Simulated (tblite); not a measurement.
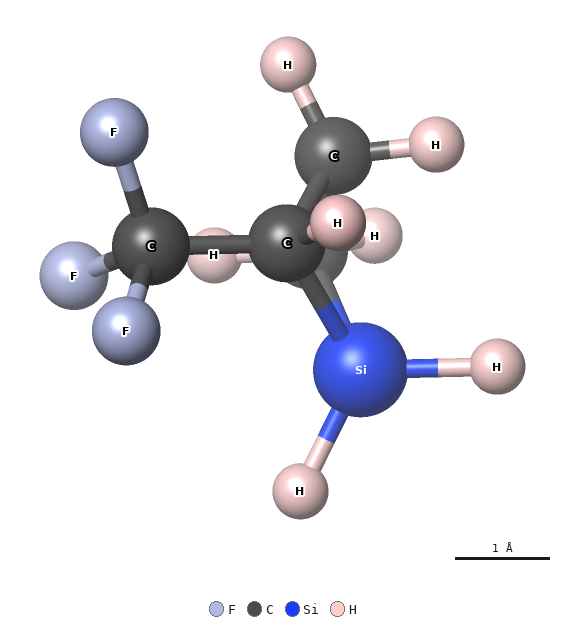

**Figure 1.** The input geometry (ball-and-stick view, seen at a tilt).

## Run report: C4H7F3Si, geometry relaxation (part 1 of 2)

- system: C4H7F3Si
- method: GFN2-xTB geometry optimisation, gas phase (tblite 0.8.0)

It belongs to a series of runs on one base structure; here: constitutional isomer.

## The program's output
```
step      E/eV     max force
  0    -762.61171    3.858
  1    -762.95140    1.233
  2    -763.05219    1.023
  3    -763.20016    0.640
  4    -763.22528    0.448
  5    -763.25460    0.341
  6    -763.27591    0.413
  7    -763.29558    0.389
  8    -763.30909    0.277
  9    -763.32044    0.297
 10    -763.33201    0.301
 11    -763.34649    0.375
 12    -763.36221    0.371
 13    -763.37834    0.366
 14    -763.39231    0.379
 15    -763.40181    0.252
 16    -763.40806    0.247
 17    -763.41361    0.227
 18    -763.42060    0.267
 19    -763.42952    0.319
 20    -763.43879    0.306
 21    -763.44655    0.194
 22    -763.45291    0.201
 23    -763.45846    0.204
 24    -763.46296    0.145
 25    -763.46630    0.142
 26    -763.46914    0.125
 27    -763.47216    0.130
 28    -763.47511    0.126
 29    -763.47729    0.115
 30    -763.47874    0.099
 31    -763.48000    0.093
 32    -763.48137    0.097
 33    -763.48275    0.091
 34    -763.48411    0.098
 35    -763.48548    0.082
 36    -763.48681    0.097
 37    -763.48830    0.105
 38    -763.48948    0.073
 39    -763.49016    0.052
 40    -763.49051    0.056
 41    -763.49077    0.046
 42    -763.49104    0.038
 43    -763.49128    0.044
 44    -763.49150    0.041
 45    -763.49168    0.032
 46    -763.49185    0.031
 47    -763.49200    0.032
 48    -763.49213    0.033
 49    -763.49225    0.035
 50    -763.49237    0.032
 51    -763.49254    0.033
 52    -763.49272    0.039
 53    -763.49289    0.040
 54    -763.49301    0.027
 55    -763.49311    0.031
 56    -763.49322    0.033
 57    -763.49332    0.023
 58    -763.49342    0.025
 59    -763.49350    0.024
 60    -763.49360    0.032
 61    -763.49370    0.027
 62    -763.49377    0.017
 63    -763.49382    0.016
 64    -763.49385    0.014
 65    -763.49387    0.014
 66    -763.49389    0.011
 67    -763.49391    0.007
```

## Trajectory as extended XYZ (Å, eV, eV/Å), 32 of the 68 frames kept, from step=0 to step=67
```
15
Properties=species:S:1:pos:R:3:forces:R:3 step=0 energy=-762.61171
F     1.4122   -0.9775   -1.4123    0.4330   0.6130   1.0320
C     1.6756   -0.2354   -0.3024    1.1390   0.1060   0.3450
F     2.5519    0.7721   -0.6864   -0.7760  -1.0250   0.0640
F     2.4120   -1.0078    0.5779   -0.4210   0.2480  -1.0740
C     0.5176    0.3478    0.4102    2.0420   1.4740   2.9220
C    -0.5442   -0.5811    0.9275   -0.1810  -1.0460   0.0730
C    -1.2723   -0.5875   -0.4006   -2.9430  -0.7820   0.3040
Si   -0.7985    1.2060   -0.5156   -1.2350   1.6430  -2.2620
H     0.8934    0.9719    1.2665    0.5660  -0.5600  -0.6860
H    -0.2253   -1.5481    1.3290    0.0110   0.1650  -0.0180
H    -1.1817   -0.0471    1.6641    0.5700  -0.5380  -0.1370
H    -2.3577   -0.7669   -0.2474    0.4470  -0.3680  -0.4500
H    -0.8821   -1.2552   -1.1480    0.0230  -0.2250  -0.0200
H    -0.5281    1.7272   -1.8451    0.0780   0.2080   0.0200
H    -1.6772    1.9898    0.3607    0.2470   0.0880  -0.1100
15
Properties=species:S:1:pos:R:3:forces:R:3 step=2 energy=-763.05219
F     1.4227   -0.9611   -1.3843    0.0430   0.2390   0.4410
C     1.6980   -0.2275   -0.2860   -0.2690   0.3210   0.5250
F     2.5362    0.7480   -0.6880    0.1190  -0.0480  -0.1850
F     2.4063   -1.0068    0.5507    0.2610  -0.3280  -0.2190
C     0.5434    0.3767    0.4619   -0.4430   0.1980  -0.0930
C    -0.5477   -0.5973    0.9231    0.0660  -0.0040  -0.1750
C    -1.3249   -0.5985   -0.3946   -0.0880   0.1110  -0.0280
Si   -0.8243    1.2294   -0.5610   -0.1570  -0.3300  -0.2410
H     0.9187    0.9675    1.2650    0.8000   0.2690   0.5780
H    -0.2234   -1.5491    1.3297    0.0840  -0.1280  -0.0520
H    -1.1650   -0.0644    1.6615    0.2970  -0.4180   0.0890
H    -2.3643   -0.7825   -0.2577   -0.7460  -0.5310  -0.1390
H    -0.8858   -1.2586   -1.1449   -0.2870   0.0500   0.2200
H    -0.5237    1.7379   -1.8547    0.1760   0.4170  -0.5760
H    -1.6707    1.9943    0.3572    0.1440   0.1810  -0.1450
15
Properties=species:S:1:pos:R:3:forces:R:3 step=4 energy=-763.22528
F     1.4255   -0.9374   -1.3414   -0.4460  -0.0250  -0.0340
C     1.6925   -0.2040   -0.2460   -0.0590  -0.0360  -0.1350
F     2.5383    0.7367   -0.6995    0.2030   0.3290   0.1160
F     2.4216   -1.0281    0.5259    0.1180  -0.0170   0.2790
C     0.5316    0.4076    0.4864    0.0910   0.0590  -0.0680
C    -0.5453   -0.6049    0.9100    0.0410   0.0520   0.1210
C    -1.3617   -0.5983   -0.3916   -0.0700  -0.0290   0.0660
Si   -0.8468    1.2211   -0.6026    0.1770  -0.0730  -0.0320
H     0.9827    0.9803    1.2999   -0.0350  -0.0800   0.0170
H    -0.2154   -1.5589    1.3236    0.1190  -0.0150  -0.3070
H    -1.1378   -0.1023    1.6697   -0.0750  -0.1530   0.3220
H    -2.4149   -0.8274   -0.2729   -0.0100  -0.2150  -0.0270
H    -0.9088   -1.2578   -1.1291   -0.2440  -0.0320   0.0270
H    -0.5098    1.7718   -1.8972    0.0380   0.1250  -0.0680
H    -1.6562    2.0095    0.3429    0.1510   0.1100  -0.2770
15
Properties=species:S:1:pos:R:3:forces:R:3 step=6 energy=-763.27591
F     1.3912   -0.9291   -1.3267   -0.1660   0.0910   0.0400
C     1.6908   -0.1975   -0.2408    0.2950   0.0140   0.0000
F     2.5520    0.7544   -0.6929   -0.1850  -0.2140   0.2040
F     2.4339   -1.0337    0.5355   -0.2090   0.3370  -0.1150
C     0.5344    0.4222    0.4919    0.0820  -0.1660   0.0150
C    -0.5428   -0.6018    0.9134   -0.0630   0.0140   0.0710
C    -1.3806   -0.5998   -0.3834    0.0110   0.0240   0.0980
Si   -0.8409    1.2130   -0.6221    0.1280   0.0750  -0.0750
H     1.0026    0.9783    1.3132   -0.2210  -0.0620  -0.1030
H    -0.2015   -1.5649    1.2961    0.1380   0.0110  -0.2680
H    -1.1328   -0.1298    1.6988    0.0050  -0.1170   0.1700
H    -2.4341   -0.8610   -0.2799    0.1590   0.0190   0.1050
H    -0.9370   -1.2610   -1.1215   -0.0970  -0.0860  -0.0220
H    -0.5016    1.7940   -1.9174   -0.0040  -0.0380   0.1400
H    -1.6380    2.0246    0.3140    0.1270   0.0990  -0.2590
15
Properties=species:S:1:pos:R:3:forces:R:3 step=9 energy=-763.32044
F     1.3459   -0.9134   -1.3143    0.1820   0.0590  -0.0120
C     1.6962   -0.1902   -0.2347   -0.2800   0.0360   0.0920
F     2.5529    0.7566   -0.6707   -0.0430  -0.0420  -0.0910
F     2.4305   -1.0113    0.5402    0.0220  -0.0900  -0.0060
C     0.5365    0.4186    0.4946   -0.1940   0.0400   0.0570
C    -0.5442   -0.6001    0.9219    0.0320  -0.1220  -0.0850
C    -1.3900   -0.5975   -0.3698    0.0520   0.0130  -0.0540
Si   -0.8188    1.2070   -0.6402   -0.0290  -0.0520   0.0300
H     0.9917    0.9722    1.3153   -0.1310   0.1020   0.0510
H    -0.1726   -1.5709    1.2407    0.0930  -0.0930  -0.0570
H    -1.1260   -0.1682    1.7426    0.1410  -0.1260  -0.0660
H    -2.4343   -0.8837   -0.2691   -0.0080   0.2020   0.1950
H    -0.9719   -1.2723   -1.1144    0.0580  -0.0240   0.0560
H    -0.4929    1.8087   -1.9217    0.0720  -0.0590  -0.0090
H    -1.6076    2.0526    0.2577    0.0310   0.1560  -0.1020
15
Properties=species:S:1:pos:R:3:forces:R:3 step=11 energy=-763.34649
F     1.3379   -0.8974   -1.3082    0.0420  -0.0840  -0.0960
C     1.6808   -0.1829   -0.2225   -0.1430  -0.0320  -0.0640
F     2.5430    0.7473   -0.6633    0.0600   0.3160  -0.1360
F     2.4241   -0.9999    0.5381    0.0570  -0.3040   0.2120
C     0.5217    0.4169    0.5031   -0.0240   0.1660  -0.0070
C    -0.5430   -0.6122    0.9199    0.1260  -0.1140  -0.0350
C    -1.3903   -0.5950   -0.3657   -0.0200  -0.0700  -0.0260
Si   -0.8083    1.2020   -0.6489   -0.1310  -0.0330   0.0400
H     0.9668    0.9779    1.3186   -0.0600   0.1510   0.1690
H    -0.1453   -1.5828    1.2006    0.0470  -0.1460   0.0240
H    -1.1082   -0.2034    1.7616    0.0560  -0.1490  -0.0770
H    -2.4306   -0.8732   -0.2413   -0.1420   0.1890   0.1120
H    -0.9856   -1.2827   -1.1060    0.0460  -0.0030   0.0230
H    -0.4812    1.8084   -1.9208    0.1310  -0.0550  -0.1440
H    -1.5863    2.0850    0.2129   -0.0450   0.1690   0.0040
15
Properties=species:S:1:pos:R:3:forces:R:3 step=13 energy=-763.37834
F     1.3284   -0.8790   -1.3018   -0.1010  -0.1360  -0.0330
C     1.6597   -0.1730   -0.2076    0.3340  -0.0150  -0.1480
F     2.5291    0.7526   -0.6603   -0.0130   0.2840   0.0290
F     2.4148   -1.0020    0.5446   -0.1450  -0.0850   0.1030
C     0.5021    0.4265    0.5173    0.2390   0.0370  -0.0590
C    -0.5322   -0.6371    0.9143    0.1550  -0.0180   0.0370
C    -1.3959   -0.5969   -0.3592   -0.0660  -0.0770   0.1090
Si   -0.8057    1.1950   -0.6634   -0.1510   0.0910   0.0000
H     0.9311    0.9971    1.3369   -0.0420   0.0710   0.1010
H    -0.1028   -1.6104    1.1451   -0.0070  -0.0570   0.0420
H    -1.0776   -0.2678    1.7835   -0.0540  -0.1720  -0.0470
H    -2.4385   -0.8476   -0.1957   -0.1140   0.1240  -0.0270
H    -1.0041   -1.2981   -1.0926   -0.0720   0.0060  -0.0520
H    -0.4540    1.8047   -1.9319    0.1310  -0.1520  -0.1100
H    -1.5589    2.1441    0.1489   -0.0930   0.0980   0.0550
15
Properties=species:S:1:pos:R:3:forces:R:3 step=15 energy=-763.40181
F     1.3172   -0.8725   -1.2983    0.0010  -0.0090   0.0880
C     1.6595   -0.1650   -0.2039    0.2140   0.0780  -0.0210
F     2.5187    0.7737   -0.6567    0.0040  -0.0010   0.0970
F     2.3995   -1.0088    0.5553   -0.1170   0.1460  -0.1050
C     0.4989    0.4354    0.5239    0.1190  -0.0690  -0.0360
C    -0.5139   -0.6575    0.9109    0.0500   0.0430  -0.0030
C    -1.4026   -0.6017   -0.3478   -0.0190   0.0490   0.0970
Si   -0.8122    1.1940   -0.6728   -0.0100   0.0720   0.0250
H     0.9002    1.0162    1.3565    0.0030  -0.0650  -0.0820
H    -0.0700   -1.6351    1.1048   -0.0050   0.0460   0.0260
H    -1.0565   -0.3293    1.7968   -0.0360  -0.1260  -0.0140
H    -2.4513   -0.8188   -0.1612    0.0020   0.0330  -0.0750
H    -1.0240   -1.3091   -1.0849   -0.1970   0.0530  -0.0410
H    -0.4243    1.7903   -1.9470    0.0720  -0.2410   0.0100
H    -1.5437    2.1962    0.1024   -0.0800  -0.0090   0.0360
15
Properties=species:S:1:pos:R:3:forces:R:3 step=17 energy=-763.41361
F     1.3139   -0.8727   -1.2942    0.1000   0.0830   0.0390
C     1.6690   -0.1581   -0.2059   -0.1490   0.0670   0.0600
F     2.5185    0.7868   -0.6510    0.1010  -0.0610   0.0150
F     2.3891   -1.0058    0.5566    0.1110   0.0770  -0.0490
C     0.5048    0.4356    0.5219   -0.1250   0.0110   0.0040
C    -0.5029   -0.6628    0.9096   -0.0570  -0.0150  -0.0330
C    -1.4051   -0.6004   -0.3387   -0.0140   0.1020  -0.0410
Si   -0.8153    1.1974   -0.6715    0.0670  -0.0150   0.0680
H     0.8887    1.0197    1.3590    0.0740  -0.0610  -0.0800
H    -0.0591   -1.6417    1.0937    0.0320   0.0330  -0.0050
H    -1.0521   -0.3588    1.7995    0.0260  -0.0350   0.0110
H    -2.4566   -0.8040   -0.1532    0.0090   0.0050  -0.0090
H    -1.0437   -1.3085   -1.0852   -0.1740   0.0800  -0.0140
H    -0.4080    1.7671   -1.9526    0.0440  -0.2210   0.0250
H    -1.5454    2.2143    0.0901   -0.0470  -0.0500   0.0090
15
Properties=species:S:1:pos:R:3:forces:R:3 step=19 energy=-763.42952
F     1.3148   -0.8626   -1.2840    0.0820   0.1090  -0.1310
C     1.6716   -0.1413   -0.2021   -0.2560  -0.0390   0.0350
F     2.5246    0.7994   -0.6393    0.0990   0.0080  -0.0480
F     2.3827   -0.9922    0.5545    0.2820  -0.0450   0.1420
C     0.5018    0.4374    0.5221   -0.1880   0.0690   0.0620
C    -0.4923   -0.6740    0.9051   -0.1290  -0.0610  -0.0250
C    -1.4128   -0.5900   -0.3276   -0.0680   0.0300  -0.1220
Si   -0.8139    1.2016   -0.6668    0.0160  -0.0320   0.0630
H     0.8764    1.0206    1.3575    0.1280   0.0240   0.0660
H    -0.0357   -1.6505    1.0694    0.0350   0.0080  -0.0770
H    -1.0405   -0.4114    1.8084    0.0660   0.0770   0.0210
H    -2.4643   -0.7814   -0.1383   -0.0570   0.0230   0.0950
H    -1.0909   -1.3024   -1.0863   -0.0470   0.0740  -0.0460
H    -0.3778    1.7137   -1.9596    0.0300  -0.1490  -0.0120
H    -1.5480    2.2412    0.0650    0.0070  -0.0950  -0.0240
15
Properties=species:S:1:pos:R:3:forces:R:3 step=22 energy=-763.45291
F     1.3229   -0.8294   -1.2804   -0.0150   0.0430  -0.0840
C     1.6618   -0.1189   -0.1889    0.1870  -0.0740  -0.0070
F     2.5336    0.8161   -0.6211   -0.1400   0.0510   0.0440
F     2.3956   -0.9684    0.5633   -0.0010   0.0460   0.0640
C     0.4824    0.4448    0.5358    0.1590  -0.0570   0.0520
C    -0.4884   -0.6996    0.8937    0.0000   0.0520  -0.0080
C    -1.4375   -0.5730   -0.3181   -0.0810  -0.0610   0.0480
Si   -0.8126    1.2059   -0.6613   -0.0280  -0.0600  -0.0760
H     0.8670    1.0271    1.3683    0.0200  -0.0210   0.1230
H     0.0094   -1.6654    1.0099   -0.0840   0.0310  -0.1520
H    -1.0094   -0.4955    1.8273    0.0040   0.1070  -0.0120
H    -2.4865   -0.7390   -0.0954   -0.0780   0.0390   0.1150
H    -1.1733   -1.2869   -1.0942    0.0530   0.0280  -0.0800
H    -0.3228    1.6097   -1.9728   -0.0130  -0.0540  -0.0090
H    -1.5466    2.2803    0.0120    0.0170  -0.0690  -0.0200
15
Properties=species:S:1:pos:R:3:forces:R:3 step=24 energy=-763.46296
F     1.3277   -0.8128   -1.2883    0.0410  -0.0090   0.0990
C     1.6663   -0.1172   -0.1843    0.1240   0.0580   0.0260
F     2.5299    0.8268   -0.6125   -0.0950   0.0620   0.0480
F     2.4075   -0.9575    0.5739   -0.0920   0.0290  -0.0980
C     0.4836    0.4439    0.5442    0.1070  -0.0430  -0.0400
C    -0.4902   -0.7042    0.8886    0.0640   0.0610  -0.0060
C    -1.4528   -0.5702   -0.3142   -0.0020   0.0010   0.0790
Si   -0.8130    1.2014   -0.6621    0.0480  -0.0750  -0.0410
H     0.8697    1.0263    1.3817   -0.0550  -0.1170   0.0120
H     0.0171   -1.6668    0.9780   -0.1130  -0.0160  -0.0900
H    -0.9983   -0.5118    1.8323   -0.0080   0.0580  -0.0430
H    -2.5012   -0.7217   -0.0714   -0.0010   0.0110   0.0540
H    -1.1996   -1.2760   -1.1043   -0.0050   0.0260   0.0310
H    -0.3049    1.5644   -1.9779   -0.0270  -0.0140  -0.0180
H    -1.5463    2.2834   -0.0055    0.0130  -0.0320  -0.0140
15
Properties=species:S:1:pos:R:3:forces:R:3 step=26 energy=-763.46914
F     1.3332   -0.8040   -1.2881    0.0780  -0.0300   0.0930
C     1.6747   -0.1126   -0.1810   -0.0780   0.0800   0.0190
F     2.5239    0.8406   -0.6044    0.0430   0.0970   0.0010
F     2.4111   -0.9502    0.5764    0.0270  -0.0480  -0.0760
C     0.4902    0.4410    0.5460   -0.0830   0.0140  -0.0350
C    -0.4874   -0.7038    0.8852    0.0040  -0.0260  -0.0190
C    -1.4620   -0.5680   -0.3072    0.0270   0.0540   0.0120
Si   -0.8097    1.1944   -0.6638    0.0510   0.0090  -0.0050
H     0.8676    1.0180    1.3908   -0.0430  -0.0960  -0.0120
H     0.0143   -1.6690    0.9526   -0.0780  -0.0610  -0.0110
H    -0.9922   -0.5177    1.8324    0.0300   0.0320  -0.0450
H    -2.5100   -0.7096   -0.0528    0.0490  -0.0060   0.0260
H    -1.2173   -1.2669   -1.1084   -0.0400   0.0110   0.1110
H    -0.2952    1.5337   -1.9825   -0.0280   0.0080  -0.0300
H    -1.5455    2.2823   -0.0171    0.0400  -0.0390  -0.0290
15
Properties=species:S:1:pos:R:3:forces:R:3 step=28 energy=-763.47511
F     1.3435   -0.7937   -1.2795    0.0400  -0.0210  -0.0480
C     1.6788   -0.0993   -0.1744   -0.0800  -0.0010  -0.0240
F     2.5188    0.8634   -0.5930    0.0740   0.0690   0.0040
F     2.4144   -0.9432    0.5731    0.1220  -0.0220   0.0230
C     0.4895    0.4393    0.5476   -0.1050   0.0030   0.0160
C    -0.4825   -0.7097    0.8793   -0.0630  -0.0800  -0.0260
C    -1.4720   -0.5607   -0.2965   -0.0030   0.0550  -0.0380
Si   -0.8027    1.1890   -0.6681   -0.0030   0.0790  -0.0130
H     0.8567    1.0044    1.4017   -0.0150  -0.0060   0.0300
H     0.0125   -1.6797    0.9162   -0.0430  -0.0420   0.0540
H    -0.9786   -0.5349    1.8326    0.0490  -0.0040  -0.0170
H    -2.5169   -0.6920   -0.0247    0.0460   0.0000   0.0080
H    -1.2465   -1.2582   -1.1030   -0.0440  -0.0360   0.0920
H    -0.2809    1.4956   -1.9913   -0.0240   0.0260  -0.0370
H    -1.5385    2.2877   -0.0418    0.0490  -0.0190  -0.0240
15
Properties=species:S:1:pos:R:3:forces:R:3 step=30 energy=-763.47874
F     1.3519   -0.7844   -1.2753    0.0130   0.0160  -0.0810
C     1.6782   -0.0886   -0.1692    0.0570  -0.0450  -0.0240
F     2.5167    0.8823   -0.5826   -0.0130  -0.0100   0.0390
F     2.4217   -0.9364    0.5716    0.0660   0.0680   0.0270
C     0.4827    0.4380    0.5516    0.0360  -0.0460   0.0120
C    -0.4814   -0.7206    0.8730   -0.0270  -0.0060  -0.0150
C    -1.4807   -0.5522   -0.2895   -0.0190   0.0040  -0.0140
Si   -0.7976    1.1890   -0.6739   -0.0120   0.0200  -0.0230
H     0.8442    0.9962    1.4125   -0.0200   0.0130   0.0230
H     0.0137   -1.6917    0.8869   -0.0410  -0.0050   0.0660
H    -0.9627   -0.5563    1.8347    0.0120  -0.0390   0.0090
H    -2.5204   -0.6763    0.0004   -0.0060   0.0220  -0.0100
H    -1.2742   -1.2557   -1.0933   -0.0410  -0.0610   0.0180
H    -0.2685    1.4672   -2.0008   -0.0250   0.0330  -0.0310
H    -1.5281    2.2975   -0.0680    0.0190   0.0380   0.0050
15
Properties=species:S:1:pos:R:3:forces:R:3 step=32 energy=-763.48137
F     1.3594   -0.7766   -1.2787    0.0400   0.0430  -0.0020
C     1.6805   -0.0844   -0.1673    0.0850  -0.0090   0.0140
F     2.5148    0.8954   -0.5725   -0.0520  -0.0340   0.0220
F     2.4332   -0.9268    0.5727    0.0040   0.0650  -0.0160
C     0.4795    0.4334    0.5547    0.0850  -0.0350  -0.0310
C    -0.4830   -0.7292    0.8680    0.0350   0.0710  -0.0040
C    -1.4877   -0.5461   -0.2862   -0.0070  -0.0420   0.0230
Si   -0.7941    1.1904   -0.6795    0.0230  -0.0740   0.0010
H     0.8333    0.9907    1.4217   -0.0180  -0.0210  -0.0340
H     0.0104   -1.7005    0.8717   -0.0190  -0.0190   0.0360
H    -0.9502   -0.5740    1.8363   -0.0500  -0.0320   0.0430
H    -2.5228   -0.6636    0.0174   -0.0660   0.0440  -0.0160
H    -1.2969   -1.2590   -1.0839   -0.0350  -0.0530  -0.0440
H    -0.2626    1.4512   -2.0098   -0.0270   0.0320  -0.0150
H    -1.5183    2.3071   -0.0865    0.0000   0.0670   0.0230
15
Properties=species:S:1:pos:R:3:forces:R:3 step=35 energy=-763.48548
F     1.3786   -0.7629   -1.2840    0.0700   0.0030   0.0370
C     1.6924   -0.0792   -0.1641   -0.0350   0.0370   0.0150
F     2.5103    0.9148   -0.5576    0.0400   0.0570  -0.0430
F     2.4547   -0.9090    0.5733    0.0290  -0.0520   0.0040
C     0.4838    0.4233    0.5538   -0.0600   0.0120  -0.0190
C    -0.4831   -0.7348    0.8631   -0.0180  -0.0390   0.0250
C    -1.4988   -0.5433   -0.2802   -0.0090  -0.0300   0.0010
Si   -0.7874    1.1853   -0.6857   -0.0050  -0.0380   0.0190
H     0.8203    0.9777    1.4289    0.0280   0.0030  -0.0520
H    -0.0026   -1.7117    0.8593    0.0500  -0.0360  -0.0110
H    -0.9406   -0.5956    1.8389   -0.0590   0.0330   0.0340
H    -2.5334   -0.6414    0.0358   -0.0320   0.0520  -0.0100
H    -1.3330   -1.2674   -1.0752   -0.0210  -0.0060  -0.0240
H    -0.2612    1.4324   -2.0232   -0.0320   0.0200   0.0310
H    -1.5044    2.3199   -0.1051    0.0530  -0.0160  -0.0070
```

Time and hardware: the GFN2-xTB geometry optimisation behind this (15 atoms in its input) took 1.4 s of wall time on one thread of Intel Xeon at 2.5 GHz, with a peak memory of 0.18 GiB. The host was shared with other jobs.
